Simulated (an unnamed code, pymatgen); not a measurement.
## Powder pattern of TaTiSe2S2

Space group R3m (no. 160), a = 3.4345 Å, c = 40.5806 Å.

```csv
site,atom,x,y,z
3a,Ta,2/3,1/3,0.2503
3a,Se,1/3,2/3,0.0426
3a,Se,1/3,2/3,0.1230
3a,Ti,0,0,0.0828
3a,S,0,0,0.2131
3a,S,1/3,2/3,0.2875
```

A made-up structure: cell and coordinates come from a PBE relaxation of a made-up starting structure.

Q: Which lines appear with neutrons of λ = 2.52 Å between 5° and 90°, and how strong are they (all lines; isotropic B of 0.85 Å² (Ta), 1.3 Å² (Se), 1.6 Å² (Ti) and 2.01 Å² (S))?

| 2θ (°) | d (Å) | I | hkl |
| --- | --- | --- | --- |
| 10.689 | 13.5269 | 18.4 | 003 |
| 21.473 | 6.7634 | 13.4 | 006 |
| 32.454 | 4.5090 | 66.8 | 009 |
| 43.751 | 3.3817 | 37.0 | 0 0 12 |
| 50.271 | 2.9664 | 40.7 | 101 |
| 50.701 | 2.9429 | 91.1 | 012 |
| 52.394 | 2.8542 | 100.0 | 104 |
| 53.638 | 2.7927 | 8.5 | 015 |
| 55.516 | 2.7054 | 25.1 | 0 0 15 |
| 56.866 | 2.6463 | 41.7 | 107 |
| 58.823 | 2.5658 | 2.5 | 018 |
| 63.367 | 2.3990 | 2.6 | 1 0 10 |
| 65.935 | 2.3155 | 71.8 | 0 1 11 |
| 67.958 | 2.2545 | 0.2 | 0 0 18 |
| 71.625 | 2.1533 | 91.7 | 1 0 13 |
| 74.742 | 2.0759 | 1.7 | 0 1 14 |
| 81.390 | 1.9324 | 0.3 | 0 0 21 |
| 81.519 | 1.9299 | 1.8 | 1 0 16 |
| 85.190 | 1.8617 | 37.5 | 0 1 17 |

The strongest lines are 104 at 52.39°, 1 0 13 at 71.62° and 012 at 50.70°. Calculated with pymatgen: kinematic powder neutron diffraction, constant wavelength, bound coherent scattering lengths of natural elements, Lorentz factor 1/(sin² θ cos θ), nuclear scattering alone. In this Laue class inequivalent planes fall at the same angle; a line is named by one strong member, which may differ between radiations.

Intensity goes as |F|² × multiplicity × Lorentz factor, with F = Σ b exp(−B s²) × Σ exp 2πi(hx + ky + lz) over the elements, s = sin θ/λ (b in fm):

| hkl | s (Å⁻¹) | Ta: b·T × phase sum | Se: b·T × phase sum | Ti: b·T × phase sum | S: b·T × phase sum | abs F | m | L | I |
| --- | --- | --- | --- | --- | --- | --- | --- | --- | --- |
| 104 | 0.175 | 6.73 × (-1.48-2.61i) | 7.66 × (-1.63-2.74i) | -3.27 × (-1.46+2.62i) | 2.68 × (-1.19-2.09i) | 56.7 | 6 | 5.7 | 100.0 |
| 0 0 18 | 0.222 | 6.63 × (-3.00-0.10i) | 7.48 × (0.99-0.06i) | -3.18 × (-2.99+0.19i) | 2.58 × (2.90+0.09i) | 4.7 | 2 | 3.9 | 0.2 |
| 0 0 12 | 0.148 | 6.78 × (3.00+0.06i) | 7.75 × (-5.96+0.24i) | -3.32 × (3.00-0.13i) | 2.72 × (-5.66-0.12i) | 51.3 | 2 | 7.8 | 37.0 |

For 104, |F| is 62 % of what all atoms in phase would give; for 0 0 18 it is 5 %.

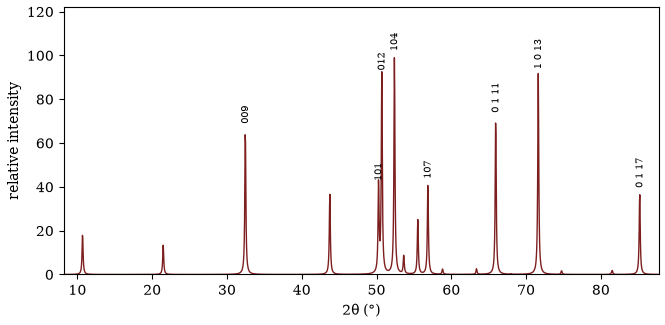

The lines, drawn with a common width; the strongest carry their indices.

What the underlying runs cost (TaTiSe2S2), all on 4 threads of Arm Neoverse V2, shared host:

| program | run | level | atoms | k-mesh | cutoff | wall time |
| --- | --- | --- | --- | --- | --- | --- |
| pymatgen | neutron powder pattern | – | – | – | – | 1.2 s |
| unnamed code | cell relaxation | PBE | 6 | 9×9×9 | 420 eV | 91 s |

[Logs are printed without paths, hosts, clocks, repeated set-up lines and the standing remarks that a program may print on its own settings, such as how far it seeks lower states.]

[A formula made up here can match a known compound.]
